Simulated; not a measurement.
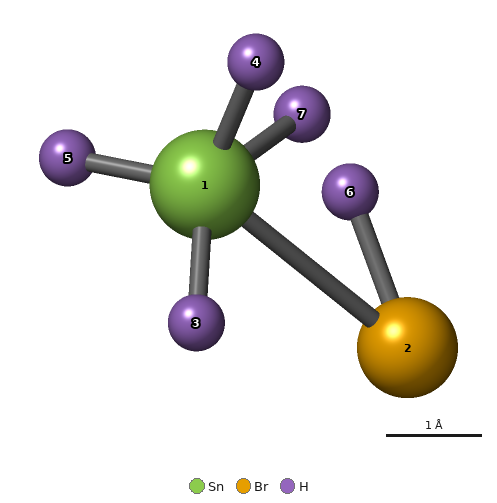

The starting structure (ball-and-stick view, seen at a tilt; atoms are numbered from 1 in the order of the input). Sticks mark near contacts.

**Molecular dynamics of SnH₅Br (part 1 of 3)**

- system: SnH₅Br
- method: RKS PBE0/def2-SVP

It belongs to a series of runs on one base structure; here: dynamics from the highest image of the converged band. Figures and captions count atoms from 1; the log counts them from 0 in places.

## Log
```
Engine: dft, x86_64-unknown-linux-gnu
Functional definition: PBE0
  parameter a = 0.25
  parameter kappa = 0.804
  parameter beta = 0.06672455060314922
  exchange = (1 - a)*pbe_x(kappa = kappa, mu = beta*pi^2/3) + a*exact_x
  correlation = pbe_c(beta = beta)
969 factors; integrals over basis functions are off by at most 3.1e-4 eV
mean field evaluation 1: about -75939.7713 eV, gradient 1.3e1 eV
mean field evaluation 2: about -75939.6396 eV, gradient 1.5e1 eV
mean field evaluation 4: about -75940.2964 eV, gradient 5.2e-1 eV
mean field evaluation 8: about -75940.3077 eV, gradient 2.2e-2 eV
mean field -75940.30772331 eV, -2790.7548346424 hartree, gradient 5.2e-5 eV, S^2 0.000000; 0 other end points of the search recorded, 0 dependent functions left out
the calculation of the forces begins
reference -75940.30775284 eV, -2790.7548357274 hartree; 31, 31 occupied and 52, 52 virtual orbitals, 969 factors
md step     0: t =     0.00 fs  T =   300.0 K  F+E_penalty+E_count = -75940.30772331 eV  E_kin = 0.193890 eV  conserved = -75940.11383331 eV  (24 SCF iters)
these checks for a lower state are left out or cut short: starts, cluster_reference, orbital_swaps, neighbouring_geometries, increment
969 factors; integrals over basis functions are off by at most 3.2e-4 eV
mean field evaluation 16: about -75940.2919 eV, gradient 1.3e0 eV
mean field -75940.30459296 eV, -2790.7547196041 hartree, gradient 7.9e-5 eV, S^2 0.000000; 0 other end points of the search recorded, 0 dependent functions left out
the calculation of the forces begins
reference -75940.30462252 eV, -2790.7547206902 hartree; 31, 31 occupied and 52, 52 virtual orbitals, 969 factors
md step     1: t =     0.50 fs  T =   295.3 K  F+E_penalty+E_count = -75940.30459296 eV  E_kin = 0.190832 eV  conserved = -75940.11376049 eV  (25 SCF iters)
[... from here on the SCF iterations and repeated set-up lines of each step are left out, up to the last step ...]
md step     2: t =     1.00 fs  T =   280.4 K  F+E_penalty+E_count = -75940.29486806 eV  E_kin = 0.181220 eV  conserved = -75940.11364802 eV  (26 SCF iters)
md step     3: t =     1.50 fs  T =   257.8 K  F+E_penalty+E_count = -75940.28016443 eV  E_kin = 0.166648 eV  conserved = -75940.11351615 eV  (26 SCF iters)
md step     4: t =     2.00 fs  T =   230.6 K  F+E_penalty+E_count = -75940.26244848 eV  E_kin = 0.149067 eV  conserved = -75940.11338146 eV  (26 SCF iters)
md step     5: t =     2.50 fs  T =   202.0 K  F+E_penalty+E_count = -75940.24377633 eV  E_kin = 0.130520 eV  conserved = -75940.11325588 eV  (25 SCF iters)
md step     6: t =     3.00 fs  T =   174.8 K  F+E_penalty+E_count = -75940.22610160 eV  E_kin = 0.112955 eV  conserved = -75940.11314640 eV  (25 SCF iters)
md step     7: t =     3.50 fs  T =   151.8 K  F+E_penalty+E_count = -75940.21114940 eV  E_kin = 0.098093 eV  conserved = -75940.11305684 eV  (25 SCF iters)
md step     8: t =     4.00 fs  T =   135.2 K  F+E_penalty+E_count = -75940.20034143 eV  E_kin = 0.087352 eV  conserved = -75940.11298950 eV  (25 SCF iters)
md step     9: t =     4.50 fs  T =   126.6 K  F+E_penalty+E_count = -75940.19475483 eV  E_kin = 0.081810 eV  conserved = -75940.11294497 eV  (25 SCF iters)
md step    10: t =     5.00 fs  T =   127.2 K  F+E_penalty+E_count = -75940.19510499 eV  E_kin = 0.082181 eV  conserved = -75940.11292385 eV  (25 SCF iters)
md step    11: t =     5.50 fs  T =   137.4 K  F+E_penalty+E_count = -75940.20173734 eV  E_kin = 0.088811 eV  conserved = -75940.11292613 eV  (25 SCF iters)
md step    12: t =     6.00 fs  T =   157.3 K  F+E_penalty+E_count = -75940.21462560 eV  E_kin = 0.101673 eV  conserved = -75940.11295211 eV  (25 SCF iters)
md step    13: t =     6.50 fs  T =   186.2 K  F+E_penalty+E_count = -75940.23337152 eV  E_kin = 0.120369 eV  conserved = -75940.11300213 eV  (25 SCF iters)
md step    14: t =     7.00 fs  T =   223.0 K  F+E_penalty+E_count = -75940.25720739 eV  E_kin = 0.144132 eV  conserved = -75940.11307565 eV  (25 SCF iters)
md step    15: t =     7.50 fs  T =   265.9 K  F+E_penalty+E_count = -75940.28500966 eV  E_kin = 0.171837 eV  conserved = -75940.11317239 eV  (25 SCF iters)
md step    16: t =     8.00 fs  T =   312.6 K  F+E_penalty+E_count = -75940.31532577 eV  E_kin = 0.202036 eV  conserved = -75940.11328973 eV  (25 SCF iters)
md step    17: t =     8.50 fs  T =   360.5 K  F+E_penalty+E_count = -75940.34643130 eV  E_kin = 0.233008 eV  conserved = -75940.11342300 eV  (24 SCF iters)
md step    18: t =     9.00 fs  T =   406.7 K  F+E_penalty+E_count = -75940.37642408 eV  E_kin = 0.262860 eV  conserved = -75940.11356430 eV  (24 SCF iters)
md step    19: t =     9.50 fs  T =   448.2 K  F+E_penalty+E_count = -75940.40336404 eV  E_kin = 0.289661 eV  conserved = -75940.11370290 eV  (25 SCF iters)
md step    20: t =    10.00 fs  T =   482.2 K  F+E_penalty+E_count = -75940.42545412 eV  E_kin = 0.311627 eV  conserved = -75940.11382689 eV  (24 SCF iters)
md step    21: t =    10.50 fs  T =   506.4 K  F+E_penalty+E_count = -75940.44124066 eV  E_kin = 0.327316 eV  conserved = -75940.11392477 eV  (23 SCF iters)
md step    22: t =    11.00 fs  T =   519.6 K  F+E_penalty+E_count = -75940.44979971 eV  E_kin = 0.335812 eV  conserved = -75940.11398732 eV  (24 SCF iters)
md step    23: t =    11.50 fs  T =   521.2 K  F+E_penalty+E_count = -75940.45087613 eV  E_kin = 0.336866 eV  conserved = -75940.11400976 eV  (23 SCF iters)
md step    24: t =    12.00 fs  T =   512.1 K  F+E_penalty+E_count = -75940.44496042 eV  E_kin = 0.330975 eV  conserved = -75940.11398582 eV  (23 SCF iters)
md step    25: t =    12.50 fs  T =   494.3 K  F+E_penalty+E_count = -75940.43336324 eV  E_kin = 0.319460 eV  conserved = -75940.11390303 eV  (23 SCF iters)
md step    26: t =    13.00 fs  T =   471.3 K  F+E_penalty+E_count = -75940.41837171 eV  E_kin = 0.304633 eV  conserved = -75940.11373831 eV  (23 SCF iters)
md step    27: t =    13.50 fs  T =   448.8 K  F+E_penalty+E_count = -75940.40351343 eV  E_kin = 0.290038 eV  conserved = -75940.11347518 eV  (23 SCF iters)
md step    28: t =    14.00 fs  T =   434.1 K  F+E_penalty+E_count = -75940.39368568 eV  E_kin = 0.280548 eV  conserved = -75940.11313731 eV  (23 SCF iters)
md step    29: t =    14.50 fs  T =   436.1 K  F+E_penalty+E_count = -75940.39464576 eV  E_kin = 0.281821 eV  conserved = -75940.11282448 eV  (23 SCF iters)
md step    30: t =    15.00 fs  T =   462.2 K  F+E_penalty+E_count = -75940.41142306 eV  E_kin = 0.298729 eV  conserved = -75940.11269455 eV  (23 SCF iters)
md step    31: t =    15.50 fs  T =   515.4 K  F+E_penalty+E_count = -75940.44597357 eV  E_kin = 0.333100 eV  conserved = -75940.11287387 eV  (22 SCF iters)
md step    32: t =    16.00 fs  T =   591.1 K  F+E_penalty+E_count = -75940.49538110 eV  E_kin = 0.382026 eV  conserved = -75940.11335475 eV  (23 SCF iters)
md step    33: t =    16.50 fs  T =   677.8 K  F+E_penalty+E_count = -75940.55204479 eV  E_kin = 0.438067 eV  conserved = -75940.11397805 eV  (23 SCF iters)
md step    34: t =    17.00 fs  T =   760.6 K  F+E_penalty+E_count = -75940.60608265 eV  E_kin = 0.491559 eV  conserved = -75940.11452367 eV  (24 SCF iters)
md step    35: t =    17.50 fs  T =   825.9 K  F+E_penalty+E_count = -75940.64864408 eV  E_kin = 0.533811 eV  conserved = -75940.11483262 eV  (24 SCF iters)
md step    36: t =    18.00 fs  T =   865.7 K  F+E_penalty+E_count = -75940.67438096 eV  E_kin = 0.559517 eV  conserved = -75940.11486425 eV  (24 SCF iters)
md step    37: t =    18.50 fs  T =   878.1 K  F+E_penalty+E_count = -75940.68219299 eV  E_kin = 0.567519 eV  conserved = -75940.11467369 eV  (24 SCF iters)
md step    38: t =    19.00 fs  T =   866.7 K  F+E_penalty+E_count = -75940.67450431 eV  E_kin = 0.560148 eV  conserved = -75940.11435582 eV  (24 SCF iters)
md step    39: t =    19.50 fs  T =   838.4 K  F+E_penalty+E_count = -75940.65587497 eV  E_kin = 0.541876 eV  conserved = -75940.11399872 eV  (24 SCF iters)
md step    40: t =    20.00 fs  T =   801.5 K  F+E_penalty+E_count = -75940.63165330 eV  E_kin = 0.517991 eV  conserved = -75940.11366220 eV  (25 SCF iters)
md step    41: t =    20.50 fs  T =   763.8 K  F+E_penalty+E_count = -75940.60701502 eV  E_kin = 0.493638 eV  conserved = -75940.11337694 eV  (24 SCF iters)
md step    42: t =    21.00 fs  T =   732.3 K  F+E_penalty+E_count = -75940.58642740 eV  E_kin = 0.473274 eV  conserved = -75940.11315371 eV  (24 SCF iters)
md step    43: t =    21.50 fs  T =   712.4 K  F+E_penalty+E_count = -75940.57342102 eV  E_kin = 0.460427 eV  conserved = -75940.11299446 eV  (24 SCF iters)
md step    44: t =    22.00 fs  T =   708.1 K  F+E_penalty+E_count = -75940.57051968 eV  E_kin = 0.457620 eV  conserved = -75940.11289966 eV  (24 SCF iters)
md step    45: t =    22.50 fs  T =   721.5 K  F+E_penalty+E_count = -75940.57920847 eV  E_kin = 0.466336 eV  conserved = -75940.11287254 eV  (25 SCF iters)
md step    46: t =    23.00 fs  T =   753.4 K  F+E_penalty+E_count = -75940.59986681 eV  E_kin = 0.486943 eV  conserved = -75940.11292340 eV  (24 SCF iters)
md step    47: t =    23.50 fs  T =   802.4 K  F+E_penalty+E_count = -75940.63162812 eV  E_kin = 0.518562 eV  conserved = -75940.11306572 eV  (25 SCF iters)
md step    48: t =    24.00 fs  T =   864.7 K  F+E_penalty+E_count = -75940.67219437 eV  E_kin = 0.558881 eV  conserved = -75940.11331384 eV  (24 SCF iters)
md step    49: t =    24.50 fs  T =   934.6 K  F+E_penalty+E_count = -75940.71767148 eV  E_kin = 0.604000 eV  conserved = -75940.11367105 eV  (24 SCF iters)
md step    50: t =    25.00 fs  T =  1003.4 K  F+E_penalty+E_count = -75940.76258205 eV  E_kin = 0.648465 eV  conserved = -75940.11411693 eV  (24 SCF iters)
md step    51: t =    25.50 fs  T =  1060.9 K  F+E_penalty+E_count = -75940.80026588 eV  E_kin = 0.685678 eV  conserved = -75940.11458781 eV  (23 SCF iters)
md step    52: t =    26.00 fs  T =  1096.9 K  F+E_penalty+E_count = -75940.82391787 eV  E_kin = 0.708949 eV  conserved = -75940.11496920 eV  (23 SCF iters)
md step    53: t =    26.50 fs  T =  1103.6 K  F+E_penalty+E_count = -75940.82837075 eV  E_kin = 0.713263 eV  conserved = -75940.11510781 eV  (23 SCF iters)
md step    54: t =    27.00 fs  T =  1079.2 K  F+E_penalty+E_count = -75940.81236886 eV  E_kin = 0.697500 eV  conserved = -75940.11486935 eV  (23 SCF iters)
md step    55: t =    27.50 fs  T =  1030.8 K  F+E_penalty+E_count = -75940.78044074 eV  E_kin = 0.666205 eV  conserved = -75940.11423553 eV  (23 SCF iters)
md step    56: t =    28.00 fs  T =   974.1 K  F+E_penalty+E_count = -75940.74295776 eV  E_kin = 0.629573 eV  conserved = -75940.11338493 eV  (23 SCF iters)
md step    57: t =    28.50 fs  T =   929.3 K  F+E_penalty+E_count = -75940.71329075 eV  E_kin = 0.600627 eV  conserved = -75940.11266342 eV  (22 SCF iters)
md step    58: t =    29.00 fs  T =   913.3 K  F+E_penalty+E_count = -75940.70263333 eV  E_kin = 0.590235 eV  conserved = -75940.11239873 eV  (22 SCF iters)
md step    59: t =    29.50 fs  T =   932.2 K  F+E_penalty+E_count = -75940.71517630 eV  E_kin = 0.602487 eV  conserved = -75940.11268935 eV  (23 SCF iters)
md step    60: t =    30.00 fs  T =   979.9 K  F+E_penalty+E_count = -75940.74664781 eV  E_kin = 0.633295 eV  conserved = -75940.11335308 eV  (23 SCF iters)
md step    61: t =    30.50 fs  T =  1041.1 K  F+E_penalty+E_count = -75940.78694597 eV  E_kin = 0.672867 eV  conserved = -75940.11407892 eV  (23 SCF iters)
md step    62: t =    31.00 fs  T =  1098.8 K  F+E_penalty+E_count = -75940.82475058 eV  E_kin = 0.710131 eV  conserved = -75940.11461964 eV  (23 SCF iters)
md step    63: t =    31.50 fs  T =  1139.5 K  F+E_penalty+E_count = -75940.85133292 eV  E_kin = 0.736457 eV  conserved = -75940.11487582 eV  (24 SCF iters)
md step    64: t =    32.00 fs  T =  1156.4 K  F+E_penalty+E_count = -75940.86225238 eV  E_kin = 0.747390 eV  conserved = -75940.11486202 eV  (24 SCF iters)
md step    65: t =    32.50 fs  T =  1149.1 K  F+E_penalty+E_count = -75940.85728803 eV  E_kin = 0.742644 eV  conserved = -75940.11464409 eV  (24 SCF iters)
md step    66: t =    33.00 fs  T =  1122.1 K  F+E_penalty+E_count = -75940.83950372 eV  E_kin = 0.725208 eV  conserved = -75940.11429610 eV  (24 SCF iters)
md step    67: t =    33.50 fs  T =  1083.4 K  F+E_penalty+E_count = -75940.81409604 eV  E_kin = 0.700207 eV  conserved = -75940.11388934 eV  (24 SCF iters)
md step    68: t =    34.00 fs  T =  1042.5 K  F+E_penalty+E_count = -75940.78725933 eV  E_kin = 0.673770 eV  conserved = -75940.11348969 eV  (24 SCF iters)
md step    69: t =    34.50 fs  T =  1008.8 K  F+E_penalty+E_count = -75940.76512186 eV  E_kin = 0.651966 eV  conserved = -75940.11315590 eV  (24 SCF iters)
md step    70: t =    35.00 fs  T =   990.0 K  F+E_penalty+E_count = -75940.75279713 eV  E_kin = 0.639862 eV  conserved = -75940.11293477 eV  (23 SCF iters)
md step    71: t =    35.50 fs  T =   991.5 K  F+E_penalty+E_count = -75940.75363576 eV  E_kin = 0.640781 eV  conserved = -75940.11285469 eV  (24 SCF iters)
md step    72: t =    36.00 fs  T =  1014.8 K  F+E_penalty+E_count = -75940.76876704 eV  E_kin = 0.655844 eV  conserved = -75940.11292353 eV  (24 SCF iters)
md step    73: t =    36.50 fs  T =  1058.1 K  F+E_penalty+E_count = -75940.79696569 eV  E_kin = 0.683835 eV  conserved = -75940.11313046 eV  (25 SCF iters)
md step    74: t =    37.00 fs  T =  1116.2 K  F+E_penalty+E_count = -75940.83482364 eV  E_kin = 0.721374 eV  conserved = -75940.11344982 eV  (24 SCF iters)
md step    75: t =    37.50 fs  T =  1181.1 K  F+E_penalty+E_count = -75940.87718246 eV  E_kin = 0.763342 eV  conserved = -75940.11384031 eV  (23 SCF iters)
md step    76: t =    38.00 fs  T =  1243.4 K  F+E_penalty+E_count = -75940.91782479 eV  E_kin = 0.803585 eV  conserved = -75940.11424001 eV  (23 SCF iters)
md step    77: t =    38.50 fs  T =  1293.4 K  F+E_penalty+E_count = -75940.95048578 eV  E_kin = 0.835924 eV  conserved = -75940.11456176 eV  (23 SCF iters)
md step    78: t =    39.00 fs  T =  1323.8 K  F+E_penalty+E_count = -75940.97024687 eV  E_kin = 0.855551 eV  conserved = -75940.11469583 eV  (23 SCF iters)
md step    79: t =    39.50 fs  T =  1331.7 K  F+E_penalty+E_count = -75940.97521304 eV  E_kin = 0.860674 eV  conserved = -75940.11453873 eV  (23 SCF iters)
md step    80: t =    40.00 fs  T =  1321.2 K  F+E_penalty+E_count = -75940.96798176 eV  E_kin = 0.853919 eV  conserved = -75940.11406257 eV  (23 SCF iters)
md step    81: t =    40.50 fs  T =  1303.6 K  F+E_penalty+E_count = -75940.95592678 eV  E_kin = 0.842542 eV  conserved = -75940.11338467 eV  (23 SCF iters)
md step    82: t =    41.00 fs  T =  1294.4 K  F+E_penalty+E_count = -75940.94931534 eV  E_kin = 0.836541 eV  conserved = -75940.11277455 eV  (23 SCF iters)
md step    83: t =    41.50 fs  T =  1307.0 K  F+E_penalty+E_count = -75940.95725759 eV  E_kin = 0.844720 eV  conserved = -75940.11253783 eV  (22 SCF iters)
md step    84: t =    42.00 fs  T =  1346.8 K  F+E_penalty+E_count = -75940.98324954 eV  E_kin = 0.870429 eV  conserved = -75940.11282057 eV  (22 SCF iters)
md step    85: t =    42.50 fs  T =  1407.4 K  F+E_penalty+E_count = -75941.02307679 eV  E_kin = 0.909576 eV  conserved = -75940.11350044 eV  (23 SCF iters)
md step    86: t =    43.00 fs  T =  1473.5 K  F+E_penalty+E_count = -75941.06659841 eV  E_kin = 0.952329 eV  conserved = -75940.11426914 eV  (23 SCF iters)
md step    87: t =    43.50 fs  T =  1527.8 K  F+E_penalty+E_count = -75941.10225284 eV  E_kin = 0.987425 eV  conserved = -75940.11482748 eV  (43 SCF iters)
md step    88: t =    44.00 fs  T =  1557.3 K  F+E_penalty+E_count = -75941.12152580 eV  E_kin = 1.006501 eV  conserved = -75940.11502500 eV  (43 SCF iters)
md step    89: t =    44.50 fs  T =  1557.2 K  F+E_penalty+E_count = -75941.12131595 eV  E_kin = 1.006444 eV  conserved = -75940.11487243 eV  (43 SCF iters)
md step    90: t =    45.00 fs  T =  1530.9 K  F+E_penalty+E_count = -75941.10390121 eV  E_kin = 0.989425 eV  conserved = -75940.11447613 eV  (43 SCF iters)
md step    91: t =    45.50 fs  T =  1487.6 K  F+E_penalty+E_count = -75941.07538627 eV  E_kin = 0.961412 eV  conserved = -75940.11397459 eV  (44 SCF iters)
md step    92: t =    46.00 fs  T =  1439.2 K  F+E_penalty+E_count = -75941.04362889 eV  E_kin = 0.930140 eV  conserved = -75940.11348857 eV  (44 SCF iters)
md step    93: t =    46.50 fs  T =  1397.5 K  F+E_penalty+E_count = -75941.01632677 eV  E_kin = 0.903216 eV  conserved = -75940.11311078 eV  (44 SCF iters)
md step    94: t =    47.00 fs  T =  1371.9 K  F+E_penalty+E_count = -75940.99954190 eV  E_kin = 0.886644 eV  conserved = -75940.11289750 eV  (44 SCF iters)
md step    95: t =    47.50 fs  T =  1367.7 K  F+E_penalty+E_count = -75940.99679621 eV  E_kin = 0.883932 eV  conserved = -75940.11286425 eV  (59 SCF iters)
md step    96: t =    48.00 fs  T =  1386.0 K  F+E_penalty+E_count = -75941.00878752 eV  E_kin = 0.895797 eV  conserved = -75940.11299058 eV  (44 SCF iters)
```

Time and hardware: the PBE0/def2-SVP dynamics run behind this (7 atoms in its input) took 5.1 min (wall time) on 2 threads of AMD EPYC 7R13 (Zen 3), with a peak memory of 0.21 GiB. Launch command: `dft run input.yaml --threads 2 --pin off --max-ram 3072MiB --backend cpu --events-out ev --progress --plain --runs-dir out`. The host was shared with other jobs. The program was a development build.
